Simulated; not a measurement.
```xyz
7
Lattice="2.6715 0.0000 0.0000 -1.3358 2.3136 0.0000 0.0000 0.0000 11.2487" Properties=species:S:1:pos:R:3 pbc="T T T"
Zr    0.0000    1.5424   10.8958
Cr    0.0000    0.0000    2.4748
C     0.0000    1.5424    8.4933
C     0.0000    0.0000    8.5687
C     0.0000    1.5424    4.4368
C     1.3358    0.7712    4.4453
C     1.3358    0.7712    1.3493
```

Space group P3m1; a generated structure, not necessarily the stable one; spin-polarised.

All numbers below come from an electronic-structure code, DFT PBE, scalar-relativistic, plane waves, PAW.

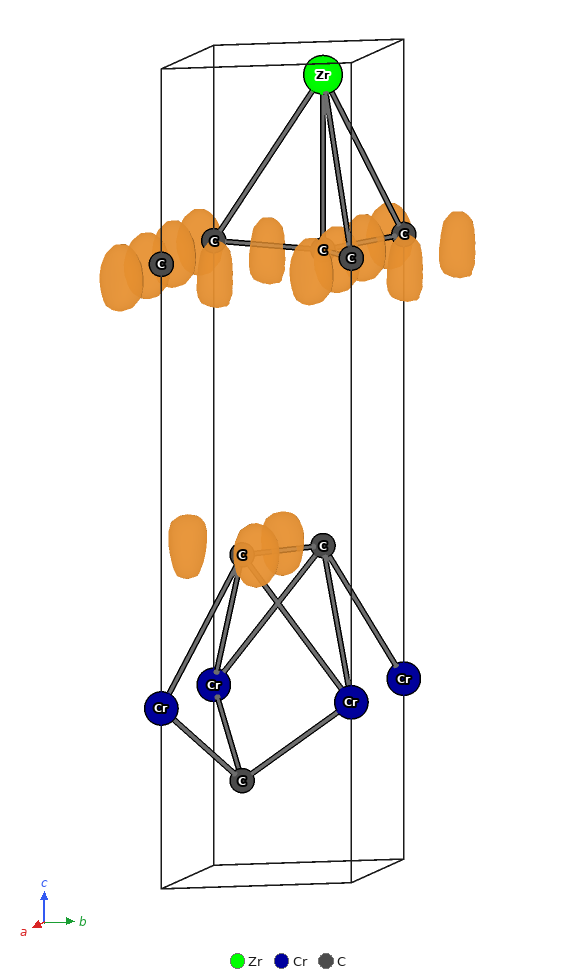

ZrCrC5. Isosurface of the electron localisation function at 0.85 (orange), seen slightly off an axis. Only the valence region is drawn (cores and ρ < 0.01 e/Å³ removed). Sticks mark near contacts.

> Describe the localisation domains.

The ELF exceeds this value in six regions between bonded C–C atoms, counted in one cell of 7 atoms. Regions shared between cells count once.

Values along some short contacts:
C–C (1.54 Å): the ELF peaks at about 0.95 between the atoms. Cr–C (1.91 Å): the ELF peaks at about 0.80 in the valence shell of C, 0.6 Å from its nucleus, and is about 0.35 at the midpoint.

Cost: the PBE cell relaxation behind this (7 atoms in its input) took 12 min (wall time) on one thread of Intel Xeon at 2.5 GHz (Skylake/Cascade Lake), with a peak memory of 0.56 GiB. Launch command: `dft run input.yaml --threads 1 --pin off --max-ram 2560MiB --backend cpu --events-out ev --progress --plain --runs-dir out`. The host was shared, and the program was a development build.
